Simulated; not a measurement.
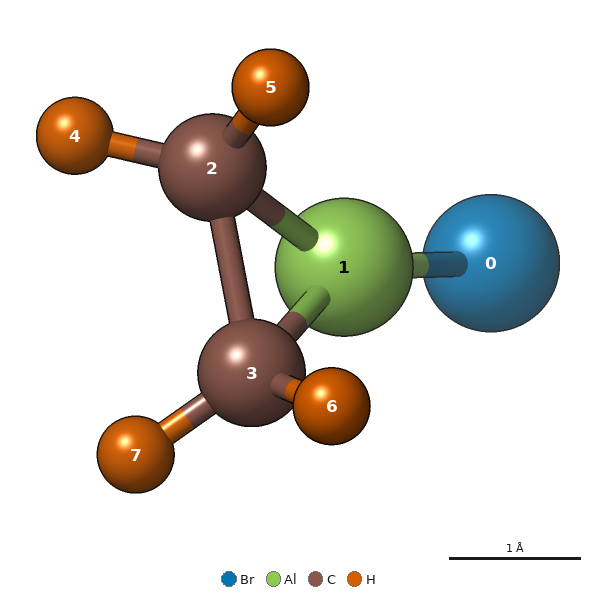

Starting geometry of the run. Atoms are numbered from 0, in the order of the input.

The calculation was set up as follows.

```yaml
crystal:
  periodic: [false, false, false]
  atoms:
    - {symbol: Br, position_ang: [-0.780444, -0.669524, 3.292088]}
    - {symbol: Al, position_ang: [-0.268052, -0.241293, 1.158687]}
    - {symbol: C, position_ang: [0.485569, 0.769913, -0.247662]}
    - {symbol: C, position_ang: [-0.239253, -0.597523, -0.696180]}
    - {symbol: H, position_ang: [1.556016, 0.792225, -0.445067]}
    - {symbol: H, position_ang: [0.018314, 1.671815, -0.639460]}
    - {symbol: H, position_ang: [-1.109344, -0.452047, -1.334224]}
    - {symbol: H, position_ang: [0.429393, -1.330765, -1.143981]}
basis:
  gaussian: {orbitals: "6-31G*"}
hamiltonian: {xc: {name: r2SCAN}}
md: {timestep: 0.5 fs, n_steps: 30, ensemble: nvt_nose_hoover, temperature: 500, initial_velocities: maxwell_boltzmann, seed: 78}
```

Command:

```sh
dft run in.yaml --threads 2 --pin off --events-out ev --progress --plain --max-ram 4352MiB
```

Result (its end):

```
mean field -78770.96945058 eV, -2894.7797344281 hartree, gradient 2.1e-5 eV, S^2 0.000000; 1 other end points of the search recorded, 0 dependent functions left out
the calculation of the forces begins
reference -78770.96946148 eV, -2894.7797348287 hartree; 32, 32 occupied and 60, 60 virtual orbitals, 1064 factors
md step    30: t =    15.00 fs  T =   248.1 K  F+E_penalty+E_count = -78770.96945058 eV  E_kin = 0.192429 eV  conserved = -78770.77854935 eV  (49 SCF iters)
Total energy: -78770.96946148 eV, -2894.7797348287 hartree
Atom 0 at    -0.773366    -0.676972     3.302887 Å, force    -0.052041     0.053365    -0.119360 eV/Å
Atom 1 at    -0.331766    -0.203473     1.138844 Å, force     0.578283    -0.125626     0.106803 eV/Å
Atom 2 at     0.553995     0.778308    -0.259345 Å, force    -0.380525    -0.364561     0.135348 eV/Å
Atom 3 at    -0.215133    -0.635703    -0.705268 Å, force     0.392060    -0.871257    -1.422164 eV/Å
Atom 4 at     1.630858     0.920720    -0.471030 Å, force    -0.501403    -0.304037     0.057220 eV/Å
Atom 5 at    -0.016786     1.660343    -0.581563 Å, force     0.132722    -0.117421    -0.260665 eV/Å
Atom 6 at    -1.089731    -0.476433    -1.386404 Å, force     0.634544     0.118404     0.400158 eV/Å
Atom 7 at     0.411703    -1.490381    -1.201146 Å, force    -0.803639     1.611132     1.102661 eV/Å
Dipole moment:    -0.038303     0.078613    -0.190662 e Å
```

The calculation finished and met its thresholds.

Time and hardware: the calculation behind this (8 atoms in its input) took 1.8 min on 2 threads of Arm Neoverse V1. The host was shared with other jobs. The program was a development build.
